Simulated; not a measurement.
# AlZn3: properties of a relaxed candidate

The task, for AlZn3: repeat the electronic structure at other levels of theory.

Method: DFT PBE, scalar-relativistic, plane waves, PAW, unless a step names another level.

1 further run of the same task is left out (set aside as unsound or not needed).

## Step 1: Starting point

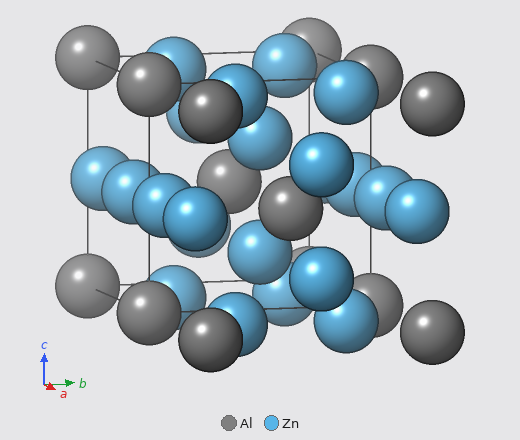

The starting structure, seen slightly off an axis (aluminium grey, zinc blue). 2×1×1 cells are drawn. Atoms on the faces are drawn again on the opposite ones.

As a file:

```
Al Zn
1.0
     5.04026    0.00000    0.00000
     0.00000    5.04026    0.00000
     0.00000    0.00000    5.04026
Al Zn
2 6
Direct
  0.00000 0.00000 0.00000
  0.50000 0.50000 0.50000
  0.25000 0.00000 0.50000
  0.50000 0.75000 0.00000
  0.75000 0.00000 0.50000
  0.50000 0.25000 0.00000
  0.00000 0.50000 0.75000
  0.00000 0.50000 0.25000
```

The cell was relaxed beforehand at this level, from a generated guess; it needn't be the stable form of this composition. At a tolerance of 0.05 Å it has space group Pm-3n (No. 223); it has 16.01 Å³/atom, an uncorrected energy of +0.07 eV/atom over the elements and, on its mesh, gap none (metal).

## Step 2: The same geometry with r2SCAN

input.yaml

```yaml
crystal:
  lattice:
    - [5.0402626, 0.0, 0.0]
    - [0.0, 5.0402626, 0.0]
    - [0.0, 0.0, 5.0402626]
  atoms:
    - { symbol: Al, position: [0.0, 0.0, 0.0] }
    - { symbol: Al, position: [0.5, 0.5, 0.5] }
    - { symbol: Zn, position: [0.25, 0.0, 0.5] }
    - { symbol: Zn, position: [0.5, 0.75, 0.0] }
    - { symbol: Zn, position: [0.75, 0.0, 0.5] }
    - { symbol: Zn, position: [0.5, 0.25, 0.0] }
    - { symbol: Zn, position: [0.0, 0.5, 0.75] }
    - { symbol: Zn, position: [0.0, 0.5, 0.25] }
basis:
  ecutwfc: 500
kpoints:
  mp_grid: { grid: [8, 8, 8] }
  band_path:
    path:
      - [[0.0, 0.0, 0.0], [0.0, 0.5, 0.0], [0.5, 0.5, 0.0], [0.0, 0.0, 0.0], [0.5, 0.5, 0.5], [0.0, 0.5, 0.0]]
      - [[0.5, 0.5, 0.5], [0.5, 0.5, 0.0]]
    npoints: 14
hamiltonian:
  xc: r2scan
scf:
  occupations: { method: gaussian, width: 0.1 }
  n_extra_bands: 20
output:
  forces: true
  stress: true
  eigenvalues: true
  populations: true
  dos: { projected: true, de: 0.02, nscf_kmesh: { grid: [10, 10, 10] } }
  bader: true
  write_density: true
  write_potential: true
  elf: true
  volumetric_format: npy
```

The run is started by

```
dft run input.yaml --threads 4 --pin off --max-ram 8192MiB --backend cpu --events-out ev --progress --plain --runs-dir out
```

The log of the run:

```text
Warning: RAYON_NUM_THREADS=4 ignored (pool sized by the plan → 4); use --threads N
scf.n_extra_bands = 20 over 39 filled bands (N_el = 78.0): the run solves 59 bands
Engine: dft, aarch64-unknown-linux-gnu
Pseudopotentials: kind: paw
Pseudopotential: Al, paw, valence charge 3, recommended cutoff 500 eV (meta_gga), Al.paw
Pseudopotential: Zn, paw, valence charge 12, recommended cutoff 500 eV (meta_gga), Zn.paw
Functional definition: r2SCAN
  parameter k0 = 0.174
  parameter k1 = 0.065
  parameter a1 = 4.9479
  exchange = r2scan_x(k0 = k0, k1 = k1, a1 = a1)
  correlation = r2scan_c
Crystal: 8 atoms, lattice volume = 128.044 Å³
Basis set: ecut = 500 eV, 3239 PW (Γ), exchange–correlation on 160×160×160 points (64 copies of the dense FFT grid, shifted against one another)
Bands: 59, of which v1, the nominal top of the filled ones, is band 39 counted from 1 (38 counted from 0)
Symmetry: 48 space group operations
Space group: Pm-3n (ITA 223), of the structure as read, at distance tolerance 5.0e-5 Å
k-points: 35 of 512
Non-local potential: Al, projectors of the file, l = 0: 2, l = 1: 2, l = 2: 1
Non-local potential: Zn, projectors of the file, l = 0: 2, l = 1: 2, l = 2: 3, l = 3: 1
PAW form: soft (Blöchl's): semilocal exchange-correlation on the pseudo side does not see the compensation charge
PAW frozen core: Al, regenerated for the run's functional (the file was generated under x = pbe(κ = 0.804, μ = 0.2195149727645171), c = pbe(β = 0.06672455060314922))
PAW frozen core: Zn, regenerated for the run's functional (the file was generated under x = pbe(κ = 0.804, μ = 0.2195149727645171), c = pbe(β = 0.06672455060314922))
PAW one-centre angular grid: Al, 302 points (default); XC on 160 Gauss nodes
PAW one-centre angular grid: Zn, 590 points (default); XC on 261 of its mesh's 2673 points in the sphere
Initial density: superposition of atomic densities (neutral atoms: chi_scale 0, normalization atom), corrected by the library's trained network
Initial wavefunctions: pseudopotential atomic-orbital guess
Functional: x = r2scan, c = r2scan; τ floored in thin density (d = 2e-4 eV/Å³)
SCF iter   1: F=—  HF=-21034.117261 eV  |F-HF|=—  |Δ(HF+E_count)|=         —  Δρ=1.93e-2  dr2=2.58e-1  dr2_τ=1.16e-2  ethr=1.77e-3  ⟨swp⟩=7.1  Hψ=10074  notcnv=0  defer=205
preconditioner: auto → Kerker (q_TF=auto, 2.512 Å⁻¹)  [metal: Δε(μ)=0.009 eV  Ē_g=13.757 eV  σ=0.100 eV  W_gap=0.05  n_scr=32 (ndim 8)  ℏωp=29.0 eV  f_vac=0.000  D(μ)=4.43/eV (n_scr^D=32)]
SCF iter   2: F=—  HF=-21034.089854 eV  |F-HF|=—  |Δ(HF+E_count)|=   2.74e-2  Δρ=1.99e-3  dr2=6.78e-3  dr2_τ=9.94e-4  ethr=3.31e-4  ⟨swp⟩=2.0  Hψ=3941  notcnv=0  defer=484
SCF iter   3: F=—  HF=-21034.079820 eV  |F-HF|=—  |Δ(HF+E_count)|=   1.00e-2  Δρ=3.85e-3  dr2=1.31e-2  dr2_τ=3.21e-5  ethr=8.69e-6  ⟨swp⟩=2.0  Hψ=3066  notcnv=0  defer=484
SCF iter   4: F=—  HF=-21034.076688 eV  |F-HF|=—  |Δ(HF+E_count)|=   3.13e-3  Δρ=9.71e-4  dr2=1.28e-3  dr2_τ=5.67e-6  ethr=8.69e-6  ⟨swp⟩=2.0  Hψ=2856  notcnv=0  defer=484
SCF iter   5: F=—  HF=-21034.076452 eV  |F-HF|=—  |Δ(HF+E_count)|=   2.36e-4  Δρ=3.04e-4  dr2=1.17e-4  dr2_τ=9.68e-7  ethr=1.64e-6  ⟨swp⟩=2.3  Hψ=2942  notcnv=0  defer=484
SCF iter   6: F=—  HF=-21034.076429 eV  |F-HF|=—  |Δ(HF+E_count)|=   2.26e-5  Δρ=8.03e-5  dr2=5.28e-6  dr2_τ=4.42e-8  ethr=1.50e-7  ⟨swp⟩=2.0  Hψ=2796  notcnv=0  defer=484
SCF iter   7: F=—  HF=-21034.076427 eV  |F-HF|=—  |Δ(HF+E_count)|=   1.66e-6  Δρ=3.76e-6  dr2=1.90e-8  dr2_τ=4.93e-10  ethr=1.28e-10  ⟨swp⟩=14.7  Hψ=17649  notcnv=0
SCF iter   8: F=-21034.076427 eV  HF=-21034.076427 eV  |F-HF|=1.93e-10  |Δ(HF+E_count)|=   2.40e-9  Δρ=1.03e-6  dr2=1.80e-9  dr2_τ=1.70e-11  ethr=2.44e-11  ⟨swp⟩=5.0  Hψ=10428  notcnv=0
SCF 1 converged in 8 iterations: F = -21034.076427 eV  dr2 = 1.80e-9
NSCF: frozen V_eff on 86 k-points
NSCF: frozen V_eff on 56 k-points
SCF converged after 8 iterations
Free energy (F): -21034.076427 eV
Harris-Foulkes:  -21034.076427 eV  (|F-HF|=1.93e-10)
Internal energy: -21034.054310 eV  (E = F + TS)
E sigma→0 (E₀):  -21034.065369 eV
Entropy (-TS):   -0.022117 eV (-2.765 meV/atom)
Fermi energy:    9.800451 eV
--- Per-component energies (eV) ---
  E_band       = 214.601644
  E_kinetic    = 825.289679
  E_local      = -10380.573669  (includes V_loc(G=0)·N_el)
  E_nonlocal   = 3703.040903
  E_hartree    = 4432.206258
  E_xc         = -818.089196
  E_vxc        = -387.285389  (∫ρ·V_xc dr)
  E_paw        = -12024.383956  (= ΣΔE_a)
  E_vpaw       = -2431.894351  (= ΣTr[D̂ρ^β])
  E_aug_tail   = -0.000390  (compensation charges beyond the density's cutoff)
  E_vtau       = 21.610251  (kinetic-family band-sum trace: ∫τ·v_τ [+ j·A + Jᵃ·Aᵃ] dr)
  E_ewald      = -6770.328011
  E_core_change = -1.215928  (= ΣΔE_core)
  E_smearing   = -0.022117  (= −TS)
  E_closure    = -0.000000  (closes the sum)
  Σ components = -21034.076427   (vs F -21034.076427, Δ=0.00e0)
--- Forces (eV/Å), atoms counted from 1 ---
  atom   1  Al    -0.00000000    -0.00000000     0.00000000
  atom   2  Al    -0.00000000    -0.00000000     0.00000000
  atom   3  Zn     0.00000000     0.00000000     0.00000000
  atom   4  Zn    -0.00000000    -0.00000000     0.00000000
  atom   5  Zn     0.00000000    -0.00000000     0.00000000
  atom   6  Zn     0.00000000     0.00000000     0.00000000
  atom   7  Zn    -0.00000000     0.00000000     0.00000000
  atom   8  Zn    -0.00000000     0.00000000    -0.00000000
  max |Σ_I F_I| component: 1.16e-17 eV/Å
--- Stress (GPa, compression-positive) ---
       -3.631527       0.000000       0.000000
       -0.000000      -3.631527       0.000000
        0.000000       0.000000      -3.631527
  P = ⅓ Tr σ = -3.6315 GPa (-36.315 kbar)
--- Band table (eV; the first three rows and the last of 35) ---
  k-point 0: bands = ["-1.1899", "1.1619", "1.1619", "1.2881", "1.3381", "1.4213", "1.4213", "1.4213", "1.6049", "1.6049", "1.6049", "1.7491", "1.9076", "1.9076", "1.9076", "1.9252", "1.9252", "2.1679", "2.1679", "2.1679", "2.2828", "2.2828", "2.3392", "2.3392", "2.3392", "2.3713", "2.3713", "2.3713", "2.3715", "2.3715", "2.3715", "5.6537", "5.6537", "5.6537", "5.6543", "5.6543", "5.7450", "10.8046", "10.8046", "11.0749", "11.0749", "11.0749", "12.1722", "12.1722", "12.1722", "12.4872", "13.1199", "13.1199", "13.1199", "16.7656", "16.8729", "16.8729", "16.8729", "18.7830", "18.7830", "18.7830", "20.7943", "22.8537", "22.8537"]
  k-point 1: bands = ["-1.0913", "1.1527", "1.1911", "1.2277", "1.3509", "1.4337", "1.4337", "1.5068", "1.5816", "1.6195", "1.6195", "1.7574", "1.8855", "1.8855", "1.9061", "1.9244", "1.9408", "2.1600", "2.1653", "2.1653", "2.2694", "2.2745", "2.2790", "2.2790", "2.2869", "2.3701", "2.3701", "2.3765", "2.3791", "2.4272", "2.4272", "4.2314", "5.7307", "5.7527", "5.7527", "5.7855", "7.3119", "9.8872", "10.0999", "10.3638", "10.3638", "11.4750", "12.2157", "12.2157", "12.2755", "13.2753", "14.0247", "14.0446", "14.0446", "16.1119", "16.2025", "16.2025", "16.4260", "19.5371", "19.6353", "19.6353", "20.9251", "21.4088", "22.9503"]
  k-point 2: bands = ["-0.7991", "1.0921", "1.1636", "1.2236", "1.4339", "1.4667", "1.4667", "1.5382", "1.6387", "1.6588", "1.6588", "1.7808", "1.8375", "1.8375", "1.8993", "1.9152", "1.9697", "2.1288", "2.1346", "2.1443", "2.1443", "2.2073", "2.2073", "2.2437", "2.2555", "2.3674", "2.3674", "2.3867", "2.3916", "2.4903", "2.4903", "3.0781", "5.9601", "5.9969", "6.0433", "6.0433", "8.8074", "8.8212", "9.2592", "9.2592", "9.3348", "11.8258", "12.4550", "12.4550", "12.5820", "14.7954", "14.9746", "15.1188", "15.1188", "15.5258", "15.7544", "15.7544", "15.8112", "18.3883", "20.6915", "21.1724", "21.1724", "22.8110", "23.1658"]
  k-point 34: bands = ["1.4217", "1.4217", "1.7574", "1.7574", "1.7574", "1.7574", "1.7574", "1.7574", "1.7666", "1.7666", "1.7666", "1.7666", "1.7666", "1.7666", "1.9107", "1.9107", "1.9107", "1.9107", "1.9107", "1.9107", "1.9335", "1.9335", "1.9335", "1.9335", "2.2029", "2.2029", "2.2029", "2.2029", "2.2029", "2.2029", "4.0737", "4.0737", "4.0737", "4.0737", "4.0737", "4.0737", "4.2149", "4.2149", "15.6488", "15.6488", "15.6488", "15.6488", "15.7520", "15.7520", "15.7520", "15.7520", "15.7520", "15.7520", "16.5850", "16.5850", "16.5850", "16.5850", "16.5850", "16.5850", "17.5293", "17.5293", "17.5542", "17.5542", "17.5542"]
--- Löwdin populations: 8 sites ---
  site symbol       q [e]
     0     Al      4.9762
     1     Al      4.9762
     2     Zn     11.0302
     3     Zn     11.0302
     4     Zn     11.0302
     5     Zn     11.0302
     6     Zn     11.0302
     7     Zn     11.0302
  spilling = 0.023929 (of n_electrons = 78.000000)
--- Bader charges: 8 sites ---
  site symbol  charge [e]  shift [e]
     0     Al      0.4706     0.0011
     1     Al      0.4706     0.0011
     2     Zn     -0.1569     0.0004
     3     Zn     -0.1568     0.0004
     4     Zn     -0.1569     0.0004
     5     Zn     -0.1569     0.0004
     6     Zn     -0.1569     0.0004
     7     Zn     -0.1569     0.0004
  estimated error of the sums over rays = 2.8e-4 e
```

Run time: 48 s. Hardware: 4 threads of Arm Neoverse V1, shared host; peak memory 0.99 GiB.

Per atom:

| atom | Löwdin electrons | Bader charge (e) | Bader volume (Å³) |
| --- | --- | --- | --- |
| Al1 | 4.98 | +0.47 | 14.9 |
| Al2 | 4.98 | +0.47 | 14.9 |
| Zn3 | 11.03 | -0.16 | 16.4 |
| Zn4 | 11.03 | -0.16 | 16.4 |
| Zn5 | 11.03 | -0.16 | 16.4 |
| Zn6 | 11.03 | -0.16 | 16.4 |
| Zn7 | 11.03 | -0.16 | 16.4 |
| Zn8 | 11.03 | -0.16 | 16.4 |

The Löwdin counts miss 1.87 of the 78 electrons, which the atomic orbitals do not span, so they are no charges.

bands.tsv at the labelled points (eV, zero at the Fermi level; the bands nearest the Fermi level):

```tsv
point	band 35	band 36	band 37	band 38	band 39	band 40	band 41	band 42
Γ	-4.15	-4.15	-4.05	1.00	1.00	1.27	1.27	1.27
X	-2.93	-2.93	-2.31	-2.31	-2.08	-2.08	2.83	2.83
M	-2.10	-1.43	-1.43	-1.43	-0.73	-0.73	-0.54	0.11
Γ	-4.15	-4.15	-4.05	1.00	1.00	1.27	1.27	1.27
R	-5.73	-5.73	-5.59	-5.59	5.85	5.85	5.85	5.85
X	-2.93	-2.93	-2.31	-2.31	-2.08	-2.08	2.83	2.83
R	-5.73	-5.73	-5.59	-5.59	5.85	5.85	5.85	5.85
M	-2.10	-1.43	-1.43	-1.43	-0.73	-0.73	-0.54	0.11
```

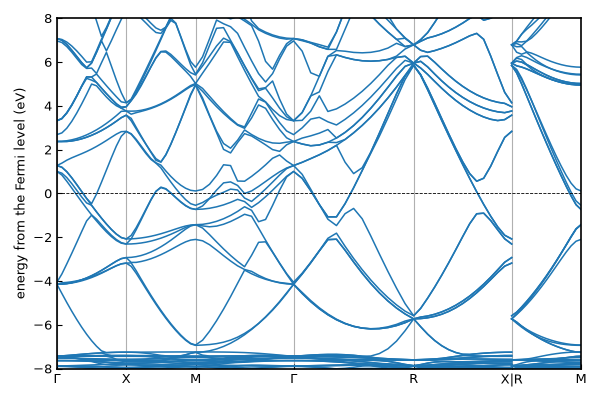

Bands along the path. Deeper bands lie below the window drawn.

States per cell in windows of 1 eV, from dos.tsv and pdos.tsv (zero at the Fermi level):

```csv
from,to,total,Al 3s,Al 3p,Zn 4s,Zn 3d
-8,-7,37.57,0.19,0.36,0.40,36.56
-7,-6,1.86,0.22,0.44,0.54,0.63
-6,-5,1.90,0.29,0.58,0.64,0.31
-5,-4,2.03,0.34,0.69,0.64,0.20
-4,-3,2.43,0.38,0.95,0.62,0.15
-3,-2,1.86,0.20,0.88,0.37,0.08
-2,-1,2.87,0.21,1.45,0.69,0.13
-1,0,1.97,0.13,0.75,0.58,0.06
0,1,2.34,0.17,0.60,0.76,0.05
1,2,2.94,0.22,0.59,0.91,0.04
2,3,3.09,0.16,0.59,0.77,0.03
3,4,3.01,0.13,0.51,0.61,0.02
4,5,3.37,0.09,0.46,0.54,0.02
5,6,3.22,0.07,0.41,0.44,0.01
```

Below -8 eV lie 26 or so more states.

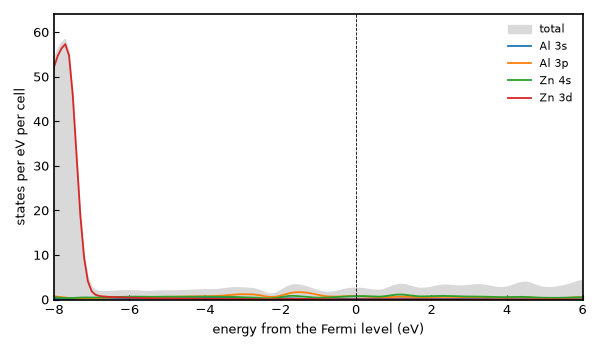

Total and projected density of states, smoothed over about 0.40 eV.

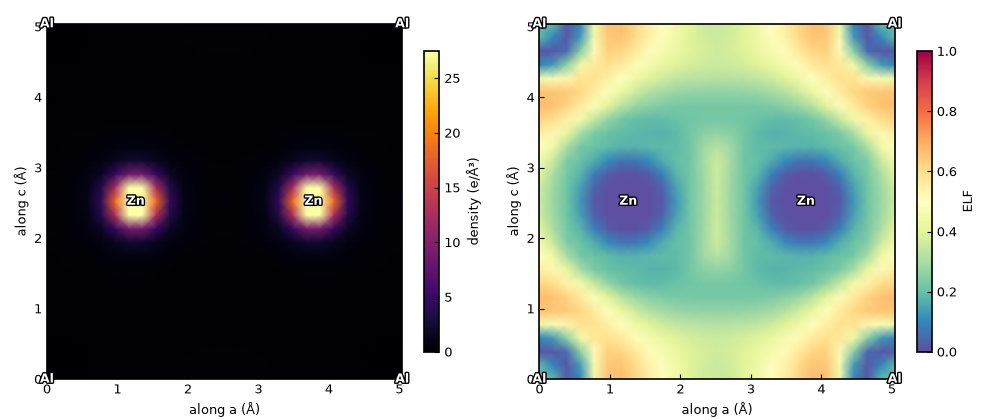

Density (left) and ELF (right) in a lattice plane of the grid's cell (edges 5.04 and 5.04 Å, at 0.000 of the third edge), which holds Al and Zn. Only atoms in the plane are labelled; the density scale stops at 27.47 e/Å³. Both are smooth fields of the valence electrons: close to the nuclei they are not physical.

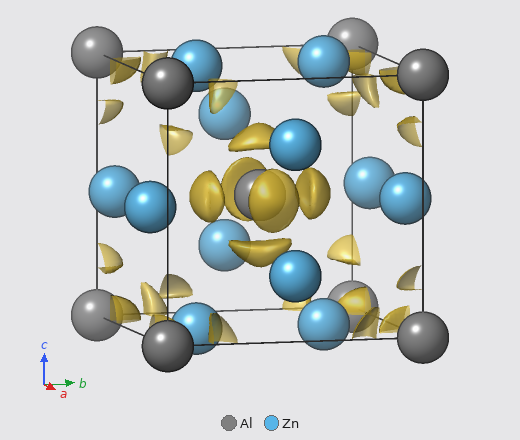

Surface of ELF = 0.61, drawn in one cell.

Maxima of ELF outside the ion cores: 0.67 beside Al, off the lines to its neighbours, 1.2 Å from Al.

[end of part 1 of 2]
